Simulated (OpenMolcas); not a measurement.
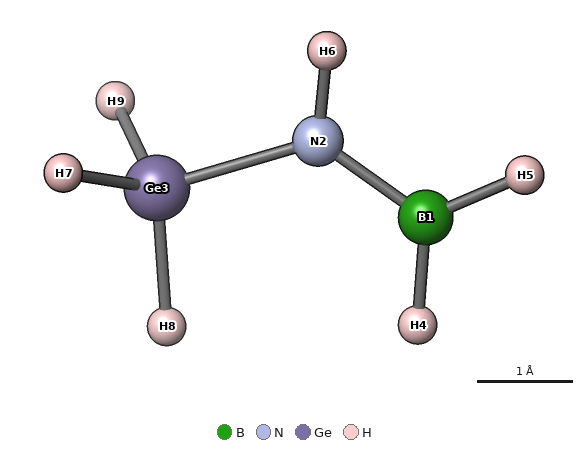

The structure as given in the input (ball-and-stick view, seen at a tilt; atoms are numbered from 1 in the order of the input). Sticks mark near contacts.

## Run report: GeBNH₆, single-point calculation (part 1 of 2)

GeBNH₆, SMILES B[NH][GeH3], computed with NEVPT2/ANO-RCC-VDZP, DKH2 (OpenMolcas 26.06).

The geometry comes from this level: PBE0-D4/def2-TZVP.

Input:
```
* BGeH6N NEVPT2
>>> EXPORT MOLCAS_PRINT=2
&gateway
coord
9
bohr
B     -1.65162063     1.18958260    -2.19756251
N     -0.04403062     1.29843082    -0.11848583
Ge     1.25704582    -1.43883747     1.63763666
H     -2.30149745    -0.83280230    -2.98765700
H     -2.36045690     3.11237893    -3.16491331
H      0.47980146     3.02053824     0.51495037
H      4.16042104    -1.35077623     1.52104056
H      0.21712953    -3.80817609     0.34884344
H      0.41063749    -1.27745486     4.41383331
basis = ANO-RCC-VDZP
group = NoSym
ricd
&seward
&rasscf
fileorb = $CurrDir/step2.RasOrb
spin = 1
nactel = 2 0 0
inactive = 24
ras2 = 2
orblisting = Nothing
&caspt2
sc-nevpt2
```

Run on 1 thread of Intel Xeon (Granite Rapids), 64 GiB of memory available, shared host.

Command:
```bash
export MOLCAS_MEM=1860
pymolcas step8.input > step8.log
```

Output:
```
--- Start Module: gateway ---

                                              &GATEWAY

                       available to each process: 1.9 GB of memory, 1 thread

++    Symmetry information:
      ---------------------

                    Character Table for C1

                             E
                    a        1  x, y, xy, Rz, z, xz, Ry, yz, Rx, I
--

++    Basis set information:
      ----------------------

      Basis set label: B.ANO-RCC...3S2P1D.

      Electronic valence basis set:
      ------------------
      Associated Effective Charge   5.000000 au
      Associated Actual Charge      5.000000 au
      Nuclear Model: Point charge

      Shell  nPrim  nBasis  Cartesian Spherical Contaminant
         s      14       3        X
         p       9       2        X
         d       5       1                 X

      Basis set label: N.ANO-RCC...3S2P1D.

      Electronic valence basis set:
      ------------------
      Associated Effective Charge   7.000000 au
      Associated Actual Charge      7.000000 au
      Nuclear Model: Point charge

      Shell  nPrim  nBasis  Cartesian Spherical Contaminant
         s      14       3        X
         p       9       2        X
         d       4       1                 X

      Basis set label: GE.ANO-RCC...5S4P2D.

      Electronic valence basis set:
      ------------------
      Associated Effective Charge  32.000000 au
      Associated Actual Charge     32.000000 au
      Nuclear Model: Point charge

      Shell  nPrim  nBasis  Cartesian Spherical Contaminant
         s      20       5        X
         p      17       4        X
         d      11       2                 X

      Basis set label: H.ANO-RCC...2S1P.

      Electronic valence basis set:
      ------------------
      Associated Effective Charge   1.000000 au
      Associated Actual Charge      1.000000 au
      Nuclear Model: Point charge

      Shell  nPrim  nBasis  Cartesian Spherical Contaminant
         s       8       2        X
         p       4       1        X
--

++    Molecular structure info:
      -------------------------

                    ************************************************
                    **** Cartesian Coordinates / bohr, angstrom ****
                    ************************************************

     Center  Label                x              y              z                     x              y              z
        1      B1              -1.651621       1.189583      -2.197563             -0.874000       0.629500      -1.162900
        2      N2              -0.044031       1.298431      -0.118486             -0.023300       0.687100      -0.062700
        3      GE3              1.257046      -1.438837       1.637637              0.665200      -0.761400       0.866600
        4      H4              -2.301497      -0.832802      -2.987657             -1.217900      -0.440700      -1.581000
        5      H5              -2.360457       3.112379      -3.164913             -1.249100       1.647000      -1.674800
        6      H6               0.479801       3.020538       0.514950              0.253900       1.598400       0.272500
        7      H7               4.160421      -1.350776       1.521041              2.201600      -0.714800       0.804900
        8      H8               0.217130      -3.808176       0.348843              0.114900      -2.015200       0.184600
        9      H9               0.410637      -1.277455       4.413833              0.217300      -0.676000       2.335700

                    ***************************************
                    *    InterNuclear Distances / bohr    *
                    ***************************************

               1 B1            2 N2            3 GE3           4 H4            5 H5            6 H6
    1 B1       0.000000
    2 N2       2.630352        0.000000
    3 GE3      5.484313        3.502771        0.000000
    4 H4       2.266413        4.227346        5.867184        0.000000
    5 H5       2.266134        4.235205        7.540848        3.949601        0.000000
    6 H6       3.905520        1.908218        4.663750        5.903568        4.649398        0.000000
    7 H7       7.352636        5.232949        2.907050        7.896394        9.186935        5.802376
    8 H8       5.912191        5.134592        2.890706        5.131137        8.178296        6.835783
    9 H9       7.351853        5.232956        2.906840        7.895280        9.186240        5.803345

               7 H7            8 H8            9 H9
    7 H7       0.000000
    8 H8       4.791911        0.000000
    9 H9       4.736507        4.792300        0.000000

                    *******************************************
                    *    InterNuclear Distances / angstrom    *
                    *******************************************

               1 B1            2 N2            3 GE3           4 H4            5 H5            6 H6
    1 B1       0.000000
    2 N2       1.391923        0.000000
    3 GE3      2.902173        1.853587        0.000000
    4 H4       1.199334        2.237015        3.104780        0.000000
    5 H5       1.199186        2.241174        3.990445        2.090039        0.000000
    6 H6       2.066712        1.009785        2.467950        3.124034        2.460355        0.000000
    7 H7       3.890848        2.769158        1.538344        4.178592        4.861516        3.070485
    8 H8       3.128597        2.717109        1.529696        2.715281        4.327768        3.617341
    9 H9       3.890433        2.769161        1.538234        4.178002        4.861149        3.070998

               7 H7            8 H8            9 H9
    7 H7       0.000000
    8 H8       2.535770        0.000000
    9 H9       2.506452        2.535976        0.000000

                    **************************************
                    *    Valence Bond Angles / degree    *
                    **************************************
                          Atom centers                 Phi
                      2 N2       1 B1       4 H4       119.19
                      2 N2       1 B1       5 H5       119.57
                      4 H4       1 B1       5 H5       121.24
                      1 B1       2 N2       6 H6       117.87
                      7 H7       3 GE3      8 H8       111.48
                      7 H7       3 GE3      9 H9       109.11
                      8 H8       3 GE3      9 H9       111.50

           ***************************************************************
           *              Valence Dihedral Angles / degree               *
           ***************************************************************
                    Atom centers                       Phi1     Phi2     Theta
           4 H4       1 B1       2 N2       6 H6        119.19   117.87   179.98
           5 H5       1 B1       2 N2       6 H6        119.57   117.87    -0.01
--

            Nuclear Potential Energy            177.53451220 au

--- Stop Module: gateway /rc=_RC_ALL_IS_WELL_ ---
--- Module gateway spent 2 seconds ---

--- Start Module: seward ---

                                              &SEWARD

                       available to each process: 1.9 GB of memory, 1 thread

               SEWARD will generate:
                  Multipole Moment integrals up to order  2
                  Kinetic Energy integrals
                  Nuclear Attraction integrals (point charge)
                  One-Electron Hamiltonian integrals
                  Velocity integrals
                  Relativistic Douglas-Kroll-Hess integrals:
                    - Parametrization         : EXP
                    - DKH order of Hamiltonian: 2
                    - DKH order of Properties : 0
                         - multipole moment operators
                         - electric potential operators
                         - contact operators
                  Orbital angular momentum around (  0.7119  -0.7261   0.9131 )
                  Velocity quadrupole around (  0.7119  -0.7261   0.9131 )
                  Atomic mean-field integrals
                  RI decomposed two-electron repulsion integrals stored Cholesky style
                   - acCD auxiliary basis
                   - CD Threshold:   1.00E-04

                   Integrals are discarded if absolute value <: 1.00E-14
                   Integral cutoff threshold is set to       <: 1.00E-16

            Nuclear Potential Energy            177.53451220 au

      Basis set specifications :
      Symmetry species         a
      Basis functions           85

--- Stop Module: seward /rc=_RC_ALL_IS_WELL_ ---
--- Module seward spent 1 second ---

--- Start Module: rasscf ---

                                              &RASSCF

                       available to each process: 1.9 GB of memory, 1 thread

      Header of the ONEINT file:
      --------------------------

      OrdInt status: non-squared

      Cartesian coordinates in angstrom:
      -----------------------------------------------------
      No.  Label        X            Y            Z
      -----------------------------------------------------
       1   B1        -0.87400000   0.62950000  -1.16290000
       2   N2        -0.02330000   0.68710000  -0.06270000
       3   GE3        0.66520000  -0.76140000   0.86660000
       4   H4        -1.21790000  -0.44070000  -1.58100000
       5   H5        -1.24910000   1.64700000  -1.67480000
       6   H6         0.25390000   1.59840000   0.27250000
       7   H7         2.20160000  -0.71480000   0.80490000
       8   H8         0.11490000  -2.01520000   0.18460000
       9   H9         0.21730000  -0.67600000   2.33570000
      -----------------------------------------------------
      Nuclear repulsion energy =  177.53451220

++    Wave function specifications:
      -----------------------------

      Number of closed shell electrons          48
      Number of electrons in active shells       2
      Max number of holes in RAS1 space          0
      Max nr of electrons in RAS3 space          0
      Number of inactive orbitals               24
      Number of active orbitals                  2
      Number of secondary orbitals              59
      Spin quantum number                      0.0
      State symmetry                             1
--

++    Orbital specifications:
      -----------------------

      Symmetry species                           1
                                                 a
      Frozen orbitals                            0
      Inactive orbitals                         24
      Active orbitals                            2
      RAS1 orbitals                              0
      RAS2 orbitals                              2
      RAS3 orbitals                              0
      Secondary orbitals                        59
      Deleted orbitals                           0
      Number of basis functions                 85
--

++    CI expansion specifications:
      ----------------------------

      Number of CSFs                             3
      Number of spin combinations                3
      Number of determinants                     4
      Number of root(s) required                 1
      Root chosen for geometry opt.              1
      CI root used                               1

      highest root included in the CI            1
      max. size of the explicit Hamiltonian      3
--

++    Optimization specifications:
      ----------------------------
```

Timing: the OpenMolcas run behind this (9 atoms in its input) took 6 s of wall time on one thread of Intel Xeon 6975P-C (Granite Rapids). The machine was shared, so the time is rough.
